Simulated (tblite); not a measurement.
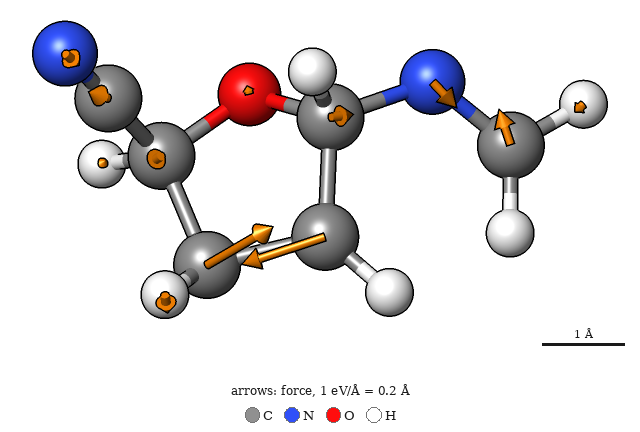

Starting geometry of C6H6N2O (charge +1, multiplicity 2) with the computed forces as orange arrows. The picture is a ball-and-stick view, seen at a tilt.

Computed with tblite, GFN2-xTB geometry optimisation, gas phase. 

> What follows when this structure is relaxed?

It isn't relaxed: the largest force vector, on a C atom, is 6.01 eV/Å. The final displacements have little in common with the starting forces (cosine between the two patterns 0.20). The atom that moves furthest after the best rigid fit is an H atom (2.70 Å). Largest moves by element: H 2.70 Å, N 1.14 Å, C 0.65 Å, O 0.65 Å. Among the contacts that change: C–C 1.518 → 1.331 Å, C–N 1.273 → 1.237 Å, C–H 1.108 → 1.074 Å, C–O 1.385 → 1.410 Å. Among the angles between lasting bonds that change: C–C–H 110.6° → 128.4°, C–C–H 110.2° → 122.6°, C–O–C 103.3° → 110.5°. Among other motions, torsion angles change about C–N by about 160°. The energy falls by 54.9 kcal/mol in 182 geometry steps.

Time and hardware: the GFN2-xTB geometry optimisation behind this (15 atoms in its input) took 1.4 s of wall time on one thread of Arm Neoverse V1, with a peak memory of 0.18 GiB. The host was shared, so the time is rough.
